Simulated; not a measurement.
# The V2NS2 MXene monolayer under a gate

Aim: charge, voltage and capacitance of the V2NS2 MXene monolayer in a field-effect set-up.

Method: plane-wave DFT, PBE-D3(BJ), built-in PAW.

### 1. Starting point

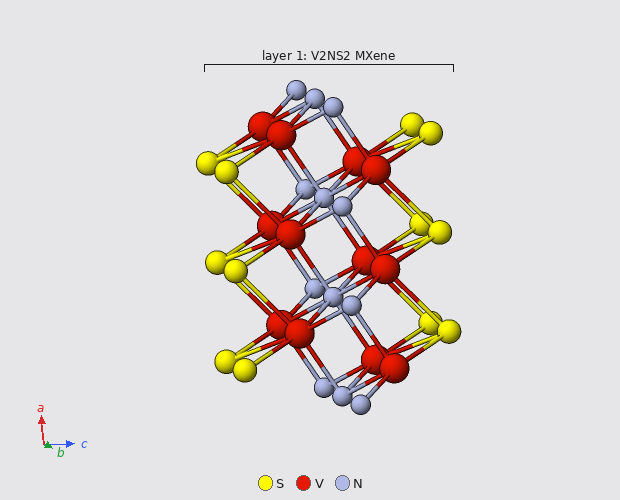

The cell as given, from the side, with the c axis across the page (sulfur yellow, vanadium red, nitrogen light blue). 3×2×1 cells are drawn. Some periodic images of atoms are drawn too.

The cell holds 5 atoms: 2 S, 2 V and 1 N. Cell: a = 2.941 Å, b = 2.941 Å, c = 42.589 Å, α = 90.0°, β = 90.0°, γ = 120.0°. Vacuum lies along c.

### 2. Relaxation

The starting cell is a guess, so the in-plane lattice and the atoms are relaxed first, with the slab cut off from its images along the normal.

Contents of input.yaml:

```yaml
crystal:
  lattice:
    - [2.940652, 0.0, 0.0]
    - [-1.470326, 2.5466793357, 0.0]
    - [0.0, 0.0, 42.589237261]
  atoms:
    - { symbol: S, position: [0.3333333333, 0.6666666667, 0.4320340345] }
    - { symbol: V, position: [0.6666666667, 0.3333333333, 0.4727559588], spin: 2.0 }
    - { symbol: "N", position: [0.0, 0.0, 0.5] }
    - { symbol: V, position: [0.3333333333, 0.6666666667, 0.5272440412], spin: 2.0 }
    - { symbol: S, position: [0.6666666667, 0.3333333333, 0.5679659655] }
  periodic: [true, true, false]
magnetization:
  spin_polarized: true
kpoints:
  mp_grid: { grid: [12, 12, 1] }
hamiltonian:
  xc: pbe
  dispersion: d3bj
scf:
  occupations: { method: fermi_dirac, width: 0.05 }
  convergence: { dr2_threshold: 1.0e-09 }
relax:
  f_tol: 0.004
  max_steps: 90
  cell: {}
output:
  write_potential: true
  write_density: true
  volumetric_format: npy
```

Run with:

```console
dft run input.yaml --threads 4 --pin off --max-ram 12288MiB --backend cpu --events-out ev --progress --plain --runs-dir out
```

Numbers of over 12 decimals in the logs are rounded to 6 here.

Log:

```text
Warning: relax.cell: scf.convergence.dr2_threshold = 1e-9 eV is looser than the 2.00561561724e-10 eV advised for a relaxation that steers and ends on the stress (1e-10 eV for each atom of the cell: 5, times the square of relax.cell.stress_2d_tol = 0.05 N/m over 15.8 Å (the atoms' height at the walk's start and 5 Å past either face), 3.167e-2 GPa, over a crystal's default 0.05). What an SCF threshold leaves in a stress goes as its square root, and in the free energy as the threshold itself, and one threshold admits the most on a small cell: [figures from the program's tests cut] Set scf.convergence.dr2_threshold to 2.00561561724e-10 eV or tighter. [rest of the remark cut]
Engine: dft, aarch64-unknown-linux-gnu
Pseudopotentials: kind: paw
Pseudopotential: S, paw, valence charge 6, recommended cutoff 420 eV (normal), S.paw
Pseudopotential: V, paw, valence charge 13, recommended cutoff 420 eV (normal), V.paw
Pseudopotential: N, paw, valence charge 5, recommended cutoff 420 eV (normal), N.paw
Functional definition: PBE
  parameter kappa = 0.804
  parameter beta = 0.066725
  exchange = pbe_x(kappa = kappa, mu = beta*pi^2/3)
  correlation = pbe_c(beta = beta)
Crystal: 5 atoms, lattice volume = 318.946 Å³
Basis set: ecut = 420 eV, 6143 PW (Γ), exchange–correlation on 40×40×576 points (8 copies of the dense FFT grid, shifted against one another)
Bands: 29, of which v1, the nominal top of the filled ones, is band 22 counted from 1 (21 counted from 0)
Symmetry: 12 space group operations
Space group: P-3m1 (ITA 164), of the structure as read, at distance tolerance 6.8e-5 Å
Magnetic group: BNS 164.85 (UNI 1315), of the structure as read, at distance tolerance 6.8e-5 Å
k-points: 19 of 144
Non-local potential: S, projectors of the file, l = 0: 2, l = 1: 2, l = 2: 2
Non-local potential: V, projectors of the file, l = 0: 3, l = 1: 2, l = 2: 3, l = 3: 1
Non-local potential: N, projectors of the file, l = 0: 2, l = 1: 2, l = 2: 1
PAW form: soft (Blöchl's): semilocal exchange-correlation on the pseudo side does not see the compensation charge
PAW one-centre angular grid: S, 110 points (default); XC on 64 Gauss nodes
PAW one-centre angular grid: V, 590 points (default); XC on 64 Gauss nodes
PAW one-centre angular grid: N, 110 points (default); XC on 64 Gauss nodes
Initial density: superposition of atomic densities (neutral atoms: chi_scale 0, normalization atom)
Starting moments: Σ|m| = 4 μB on 2 of 5 sites
Initial wavefunctions: pseudopotential atomic-orbital guess
Functional: x = pbe(κ = 0.804, μ = 0.219515), c = pbe(β = 0.066725)
SCF iter   1: F=—  HF=-8021.091261 eV  |F-HF|=—  |Δ(HF+E_count)|=         —  Δρ=3.85e-2 (↑3.85e-2 ↓2.46e-2)  dr2=1.32e1  dr2_m=1.02e0  M=1.909 μB ∫|m|=2.693 μB  β_m=0.30  ethr=3.10e-3  ⟨swp⟩=16.5  Hψ=9212  notcnv=0
Mixer restart at iter 1: flushing history
preconditioner: auto → LDOS  [metal: Δε(μ)=0.018 eV  Ē_g=9.091 eV  σ=0.050 eV  W_gap=0.09  n_scr=26 (ndim 8)  ℏωp=10.8 eV  f_vac=0.770  D(μ)=4.29/eV (n_scr^D=20)]
spin=Collinear: LDOS preconditioning applied to the charge; magnetization (m = ρ↑ − ρ↓) channel mixes plain (no charge-response kernel on spin).
SCF iter   2: F=—  HF=-8019.681076 eV  |F-HF|=—  |Δ(HF+E_count)|=    1.41e0  Δρ=2.85e-2 (↑2.85e-2 ↓1.81e-2)  dr2=6.64e0  dr2_m=6.11e-1  M=1.711 μB ∫|m|=2.567 μB  β_m=0.60  ethr=3.10e-3  ⟨swp⟩=3.2  Hψ=2207  notcnv=0  defer=37
SCF iter   3: F=—  HF=-8018.742401 eV  |F-HF|=—  |Δ(HF+E_count)|=   9.39e-1  Δρ=6.71e-3 (↑6.01e-3 ↓6.71e-3)  dr2=1.43e-1  dr2_m=8.82e-2  M=1.191 μB ∫|m|=1.953 μB  β_m=0.60  ethr=3.10e-3  ⟨swp⟩=4.0  Hψ=2895  notcnv=0  defer=33
SCF iter   4: F=—  HF=-8019.155983 eV  |F-HF|=—  |Δ(HF+E_count)|=         —  Δρ=1.53e-2 (↑1.47e-2 ↓1.53e-2)  dr2=1.64e-2  dr2_m=6.51e-1  M=0.261 μB ∫|m|=0.572 μB  β_m=1.00  ethr=3.32e-4  ⟨swp⟩=3.5  Hψ=2515  notcnv=0  defer=29  κ⁻¹=1.0e-2(r=2)
SCF iter   5: F=—  HF=-8019.016229 eV  |F-HF|=—  |Δ(HF+E_count)|=   1.40e-1  Δρ=3.17e-3 (↑2.76e-3 ↓3.17e-3)  dr2=1.34e-2  dr2_m=2.45e-2  M=0.122 μB ∫|m|=0.238 μB  β_m=0.60  ethr=1.16e-4  ⟨swp⟩=4.0  Hψ=2978  notcnv=0  defer=29
SCF iter   6: F=—  HF=-8019.014174 eV  |F-HF|=—  |Δ(HF+E_count)|=   2.06e-3  Δρ=1.93e-3 (↑1.42e-3 ↓1.93e-3)  dr2=3.68e-3  dr2_m=7.80e-3  M=0.074 μB ∫|m|=0.147 μB  β_m=0.80  ethr=3.12e-5  ⟨swp⟩=4.0  Hψ=2403  notcnv=0  defer=4
SCF iter   7: F=—  HF=-8019.014984 eV  |F-HF|=—  |Δ(HF+E_count)|=   8.11e-4  Δρ=4.17e-4 (↑3.74e-4 ↓4.17e-4)  dr2=2.51e-3  dr2_m=1.39e-4  M=0.011 μB ∫|m|=0.018 μB  β_m=0.72  ethr=8.56e-6  ⟨swp⟩=3.4  Hψ=2642  notcnv=0  defer=4
SCF iter   8: F=—  HF=-8019.014735 eV  |F-HF|=—  |Δ(HF+E_count)|=   2.49e-4  Δρ=1.23e-4 (↑9.31e-5 ↓1.23e-4)  dr2=1.54e-4  dr2_m=3.24e-6  M=0.002 μB ∫|m|=0.003 μB  β_m=0.76  ethr=5.84e-6  ⟨swp⟩=2.8  Hψ=1842  notcnv=0
SCF iter   9: F=—  HF=-8019.014746 eV  |F-HF|=—  |Δ(HF+E_count)|=   1.14e-5  Δρ=2.83e-5 (↑2.71e-5 ↓2.83e-5)  dr2=8.80e-6  dr2_m=9.42e-7  M=0.002 μB ∫|m|=0.002 μB  β_m=0.77  ethr=3.59e-7  ⟨swp⟩=3.3  Hψ=2348  notcnv=0
SCF iter  10: F=—  HF=-8019.014749 eV  |F-HF|=—  |Δ(HF+E_count)|=   2.80e-6  Δρ=1.06e-5 (↑1.06e-5 ↓1.01e-5)  dr2=2.16e-7  dr2_m=2.46e-7  M=0.001 μB ∫|m|=0.001 μB  β_m=0.83  ethr=2.05e-8  ⟨swp⟩=3.2  Hψ=2357  notcnv=0
SCF iter  11: F=—  HF=-8019.014750 eV  |F-HF|=—  |Δ(HF+E_count)|=   8.70e-7  Δρ=4.81e-6 (↑2.74e-6 ↓4.81e-6)  dr2=2.83e-8  dr2_m=3.49e-8  M=0.000 μB ∫|m|=0.000 μB  β_m=0.87  ethr=5.02e-10  ⟨swp⟩=3.6  Hψ=2682  notcnv=0
SCF iter  12: F=—  HF=-8019.014750 eV  |F-HF|=—  |Δ(HF+E_count)|=   8.27e-8  Δρ=1.01e-6 (↑1.01e-6 ↓8.36e-7)  dr2=2.09e-9  dr2_m=1.89e-9  M=0.000 μB ∫|m|=0.000 μB  β_m=0.90  ethr=6.58e-11  ⟨swp⟩=3.3  Hψ=2518  notcnv=0
SCF iter  13: F=—  HF=-8019.014750 eV  |F-HF|=—  |Δ(HF+E_count)|=   5.67e-9  Δρ=2.99e-7 (↑2.99e-7 ↓2.77e-7)  dr2=6.92e-10  dr2_m=1.38e-10  M=-0.000 μB ∫|m|=0.000 μB  β_m=0.84  ethr=4.86e-12  ⟨swp⟩=3.7  Hψ=2599  notcnv=0
SCF iter  14: F=-8019.014750 eV  HF=-8019.014750 eV  |F-HF|=1.83e-9  |Δ(HF+E_count)|=  3.67e-10  Δρ=8.61e-8 (↑8.61e-8 ↓6.89e-8)  dr2=4.10e-11  dr2_m=4.16e-12  M=-0.000 μB ∫|m|=0.000 μB  ethr=1.61e-12  ⟨swp⟩=8.2  Hψ=8154  notcnv=0
WARN: the starting moments were not kept: the SCF closed with an absolute magnetisation of 5.8e-6 μB, where they sum to 4 μB in size (2 sites). That is at most 0.1 of that sum. Measured as dr2_m measures the in/out step, that magnetisation stands 6.0e-12 eV from none, at or under the dr2_threshold of 1.0e-9 eV: it is no larger than a step whose dr2_m would equal this threshold. The system may hold no moment; this SCF [...]
SCF 1 converged in 14 iterations: F = -8019.014750 eV  dr2 = 4.10e-11
[...]
relax step   5: F+E_penalty+E_count = -8019.47746240 eV  Δ(F+E_penalty+E_count) = +1.964e-5 eV  max|allowed force component| = 4.575e-3 eV/Å  Δτ_max = 0.0045 Å  P = -0.039 N/m  Ω = 340.222 Å³  energy of the carried Pulay correction = -4.959e-3 eV  fix = [c, alpha, beta]  reactions: c -0.000 N/m  (8 SCF iters, accepted)
[...]
relax step   6: F+E_penalty+E_count = -8019.47751031 eV  Δ(F+E_penalty+E_count) = -4.791e-5 eV  max|allowed force component| = 8.010e-4 eV/Å  Δτ_max = 0.0010 Å  P = +0.007 N/m  Ω = 340.052 Å³  energy of the carried Pulay correction = -4.920e-3 eV  fix = [c, alpha, beta]  reactions: c +0.000 N/m  (7 SCF iters, accepted)
[...]
relax step   7: F+E_penalty+E_count = -8019.48482231 eV  Δ(F+E_penalty+E_count) = -7.312e-3 eV  max|allowed force component| = 9.450e-4 eV/Å  Δτ_max = 0.0000 Å  P = +0.170 N/m  Ω = 340.052 Å³  fix = [c, alpha, beta]  reactions: c +0.000 N/m  stress off target by 1.70e-1 N/m on what of the cell is left free  SCF on the basis re-selected at this cell (its energy is not comparable with the rows above)  (6 SCF iters)
[...]
relax step   8: F+E_penalty+E_count = -8019.48477430 eV  Δ(F+E_penalty+E_count) = +4.801e-5 eV  max|allowed force component| = 1.975e-3 eV/Å  Δτ_max = 0.0013 Å  P = -0.005 N/m  Ω = 340.510 Å³  energy of the carried Pulay correction = -1.057e-4 eV  fix = [c, alpha, beta]  reactions: c -0.000 N/m  (8 SCF iters, accepted)
iter 1 solved again at ethr=1.07e-7 eV; its pass at ethr=3.10e-3 eV (dr2=4.60e-5 eV) is discarded
SCF iter   1: F=—  HF=-8019.484673 eV  |F-HF|=—  |Δ(HF+E_count)|=         —  Δρ=4.31e-6 (↑4.31e-6 ↓4.31e-6)  dr2=2.04e-8  dr2_m=3.28e-12  M=-0.000 μB ∫|m|=0.000 μB  β_m=0.65  ethr=1.07e-7  ⟨swp⟩=6.7  Hψ=14858  notcnv=0
preconditioner: auto → LDOS  [metal: Δε(μ)=0.020 eV  Ē_g=7.833 eV  σ=0.050 eV  W_gap=0.10  n_scr=22 (ndim 8)  ℏωp=10.5 eV  f_vac=0.788  D(μ)=2.85/eV (n_scr^D=16)]
spin=Collinear: LDOS preconditioning applied to the charge; magnetization (m = ρ↑ − ρ↓) channel mixes plain (no charge-response kernel on spin).
SCF iter   2: F=—  HF=-8019.484866 eV  |F-HF|=—  |Δ(HF+E_count)|=   1.93e-4  Δρ=1.57e-6 (↑1.57e-6 ↓1.57e-6)  dr2=1.04e-8  dr2_m=1.12e-12  M=-0.000 μB ∫|m|=0.000 μB  β_m=0.45  ethr=4.75e-11  ⟨swp⟩=5.0  Hψ=3684  notcnv=0
SCF iter   3: F=—  HF=-8019.484875 eV  |F-HF|=—  |Δ(HF+E_count)|=   9.52e-6  Δρ=1.08e-6 (↑1.08e-6 ↓1.07e-6)  dr2=1.68e-9  dr2_m=7.62e-13  M=-0.000 μB ∫|m|=0.000 μB  β_m=0.58  ethr=2.41e-11  ⟨swp⟩=3.3  Hψ=2000  notcnv=0
SCF iter   4: F=-8019.484892 eV  HF=-8019.484891 eV  |F-HF|=9.56e-7  |Δ(HF+E_count)|=   1.58e-5  Δρ=1.83e-7 (↑1.83e-7 ↓1.80e-7)  dr2=1.65e-10  dr2_m=1.29e-13  M=-0.000 μB ∫|m|=0.000 μB  ethr=2.33e-12  ⟨swp⟩=13.1  Hψ=9579  notcnv=0
the starting moments were not kept: the SCF closed with an absolute magnetisation of 1.1e-6 μB, where they sum to 4 μB in size (2 sites). That is at most 0.1 of that sum. Measured as dr2_m measures the in/out step, that magnetisation stands 4.1e-13 eV from none, at or under the dr2_threshold of 1.0e-9 eV: it is no larger than a step whose dr2_m would equal this threshold.
SCF 9 converged in 4 iterations: F = -8019.484892 eV  dr2 = 1.65e-10
relax step   9: F+E_penalty+E_count = -8019.48489219 eV  Δ(F+E_penalty+E_count) = -1.179e-4 eV  max|allowed force component| = 1.986e-3 eV/Å  Δτ_max = 0.0000 Å  P = -0.003 N/m  Ω = 340.510 Å³  fix = [c, alpha, beta]  reactions: c -0.000 N/m  stress off target by 2.99e-3 N/m on what of the cell is left free  SCF on the basis re-selected at this cell (its energy is not comparable with the rows above)  (4 SCF iters)
basis re-selected at this cell: Δ(F+E_penalty+E_count) = -1.179e-4 eV, ΔP = +0.002 N/m vs the last step (what re-selecting the basis moved, of the pressure what is left beyond the Pulay correction that the steps carried, after the strain that the cell walked since its last selection, with what the two solves' SCF thresholds leave and, on support functions, any second-order correction that the steps lacked; it is no m [...]
WARN: The output density's exchange-correlation potential varies sharply where the density is thin. Do not read a vacuum level from v_tot or v_xc, or from such a field of the output density. On a cell that repeats whose density bears no net charge and no dipole along the vacuum's axis use v_es (v_loc + v_h of the components); under efield.dipole_correction with no amplitude use v_es + v_field, which holds any externa [...]
SCF converged after 4 iterations
Magnetization: -0.0000 μB (21.5000 up, 21.5000 down)
Absolute magnetization: 0.0000 μB (∫|ρ↑−ρ↓|, with the PAW one-centre terms)
Spin contamination: 0.0000 ħ² per cell (⟨S²⟩ above its minimum at these occupations)
Per-site moments (μB) at R_I (Å): [(6.280766688263125e-9, 0.973020), (-3.6255369936881694e-7, 0.841292), (1.0064496334229273e-7, 0.841292), (-3.6255369929358183e-7, 0.841292), (6.280766685551286e-9, 0.973020)]
Free energy (F): -8019.484892 eV
Harris-Foulkes:  -8019.484891 eV  (|F-HF|=9.56e-7)
Internal energy: -8019.461984 eV  (E = F + TS)
E sigma→0 (E₀):  -8019.473438 eV
Entropy (-TS):   -0.022909 eV (-4.582 meV/atom)
Fermi energy:    -5.271625 eV
--- Per-component energies (eV) ---
  E_band       = -1122.547903
  E_kinetic    = 1022.451753
  E_local      = -185192.002097  (includes V_loc(G=0)·N_el)
  E_nonlocal   = 8.729555
  E_hartree    = 92023.351580
  E_xc         = -517.853735
  E_vxc        = -585.723357  (∫ρ·V_xc dr)
  E_paw        = -3552.180980  (= ΣΔE_a)
  E_vpaw       = -422.708915  (= ΣTr[D̂ρ^β])
  E_aug_tail   = 0.000642  (compensation charges beyond the density's cutoff)
  E_ewald      = 88189.864010
  E_disp       = -1.822711  (pairwise vdW)
  E_smearing   = -0.022909  (= −TS)
  E_closure    = 0.000000  (closes the sum)
  Σ components = -8019.484892   (vs F -8019.484892, Δ=0.00e0)
--- Forces (eV/Å), atoms counted from 1 ---
  atom   1  S     -0.00000000     0.00000000     0.00023795
  atom   2  V     -0.00000000    -0.00000000     0.00198577
  atom   3  N     -0.00000000     0.00000000     0.00000000
  atom   4  V      0.00000000     0.00000000    -0.00198577
  atom   5  S     -0.00000000    -0.00000000    -0.00023795
  max |Σ_I F_I| component: 1.10e-17 eV/Å
--- 2D stress c σ (N/m, compression-positive) ---
       -0.002994      -0.000000      -0.000000
       -0.000000      -0.002994      -0.000000
       -0.000000      -0.000000      -0.000000
  P = ½ c Tr σ = -0.0030 N/m
--- Band table (eV; the first three rows and the last of 38) ---
  k-point 0 ↑: bands = [... 18 lower, -6.5037, -6.5037, -5.8409, -5.0612, -5.0612, -4.7421, -4.7421, -4.3331, ... 3 higher]
  k-point 1 ↑: bands = [... 18 lower, -6.7393, -6.6986, -6.0419, -5.0919, -5.0898, -4.7225, -4.5463, -4.0670, ... 3 higher]
  k-point 2 ↑: bands = [... 18 lower, -7.1403, -6.7888, -6.5390, -5.2484, -5.0702, -4.6159, -4.0845, -3.8826, ... 3 higher]
  k-point 18 ↓: bands = [... 18 lower, -8.6925, -8.6925, -5.3941, -5.3941, -5.2644, -4.0932, -4.0932, -3.7755, ... 3 higher]
  the weakly bound empty levels are not read free of the cell's end (no_gap_told)
--- Relaxed structure (7 steps of the walk, 7 accepted, 2 SCFs on fresh bases) ---
  F+E_penalty+E_count = -8019.48489219 eV   max|allowed force component| = 1.986e-3 eV/Å   (the final SCF, on the basis selected at the relaxed cell)
  cell:  # Å, volume = 340.5100 Å³
    - [3.038433, 0, 0]
    - [-1.519216, 2.631360, 0]
    - [0, 0, 42.589237261]
  atoms:
    - { symbol: S, position: [0.333333, 0.666667, 0.438547] }
    - { symbol: V, position: [0.666667, 0.333333, 0.475574] }
    - { symbol: N, position: [0, 0, 0.5] }
    - { symbol: V, position: [0.333333, 0.666667, 0.524426] }
    - { symbol: S, position: [0.666667, 0.333333, 0.561453] }
```

The job ended after 73 s (4 threads of Arm Neoverse V1, shared host; peak memory 0.91 GiB).

Relaxation path:

```
step  energy less that of the first step (eV)  largest force component (eV/Å)  volume (Å³)
   1                                   0.0000                          1.5923       318.95
   2                                  -0.4115                          0.3509       330.89
   3                                  -0.4472                          0.2420       343.39
   4                                  -0.4627                          0.0256       339.59
   5                                  -0.4627                          0.0046       340.22
   6                                  -0.4628                          0.0008       340.05
  7*                                  -0.4701                          0.0009       340.05
   8                                  -0.4700                          0.0020       340.51
  9*                                  -0.4701                          0.0020       340.51
```

Relaxation steps marked * repeat the geometry before them on a plane-wave basis chosen anew for their cell, so energy and pressure can jump there.

The run keeps the 12 symmetry operations that it works with, so distortions that break them were not tested.

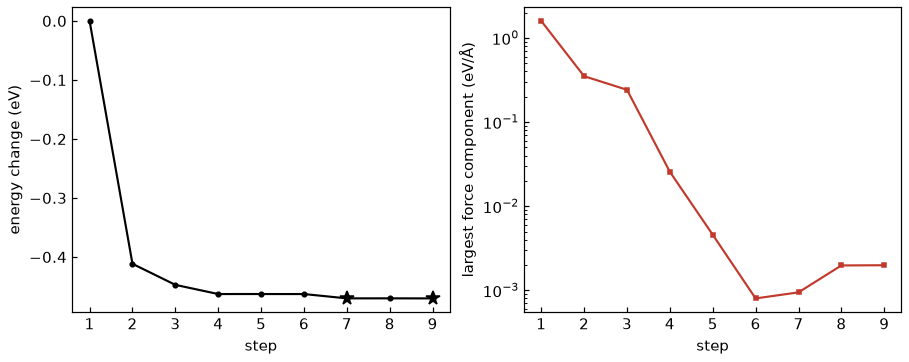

Energy and largest force along the relaxation. Stars mark steps on a basis chosen anew.

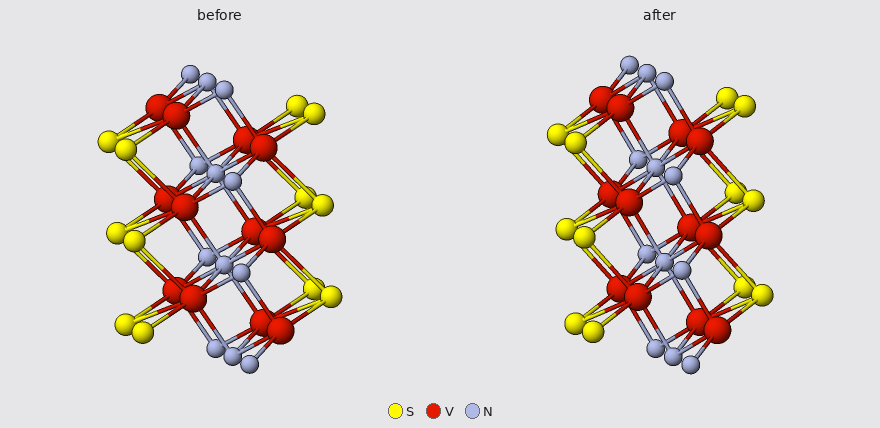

The structure before and after the relaxation, drawn at the same scale.

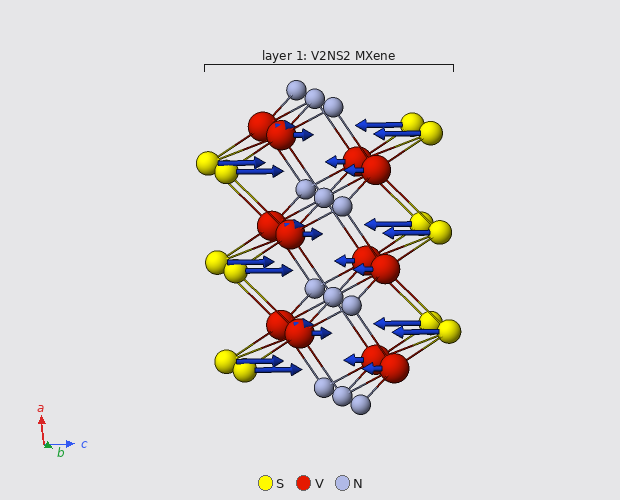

Displacements in the relaxation, exaggerated, measured against the changing cell; the longest in the cell stands for 0.28 Å. 3×2×1 cells are drawn. Some periodic images of atoms are drawn too.

```
cell as run  before  after  change
      a (Å)   2.941  3.038  +3.3 %
      b (Å)   2.941  3.038  +3.3 %
```

The atoms that moved most (Å, along periodic axes as changes of fractional coordinates times the final cell, across vacuum about the mean position):

```
atom     dx     dy      dz  length
  S1  0.000  0.000   0.277   0.277
  S5  0.000  0.000  -0.277   0.277
  V2  0.000  0.000   0.120   0.120
  V4  0.000  0.000  -0.120   0.120
```

The relaxed structure:

```cif
data_structure
_symmetry_space_group_name_H-M 'P 1'
_symmetry_Int_Tables_number 1
_cell_length_a 3.0384
_cell_length_b 3.0384
_cell_length_c 42.5892
_cell_angle_alpha 90.000
_cell_angle_beta 90.000
_cell_angle_gamma 120.000
_cell_volume 340.51
loop_
_atom_site_label
_atom_site_type_symbol
_atom_site_fract_x
_atom_site_fract_y
_atom_site_fract_z
_atom_site_occupancy
S1 S 0.33333 0.66667 0.43855 1
V2 V 0.66667 0.33333 0.47557 1
N3 N 0.00000 0.00000 0.50000 1
V4 V 0.33333 0.66667 0.52443 1
S5 S 0.66667 0.33333 0.56145 1
```

Numbers from this step:

```
energy at zero smearing : -8019.4734 eV
```

The lattice constant a goes from 2.941 to 3.038 Å.

[end of part 1 of 3]

[Logs are printed without paths, hosts, clocks, repeated set-up lines and the standing remarks that a program may print on its own settings, such as how far it seeks lower states.]

[Hosts, paths, dates, database ids (printed as entryN), source tags and the programs' standing remarks are cut or masked in the printed files.]

[Maps of the electrostatic potential energy from the program leave out the sawtooth potential of an applied field or a dipole correction, so their vacuum need not be flat; planar profiles and work functions include it.]
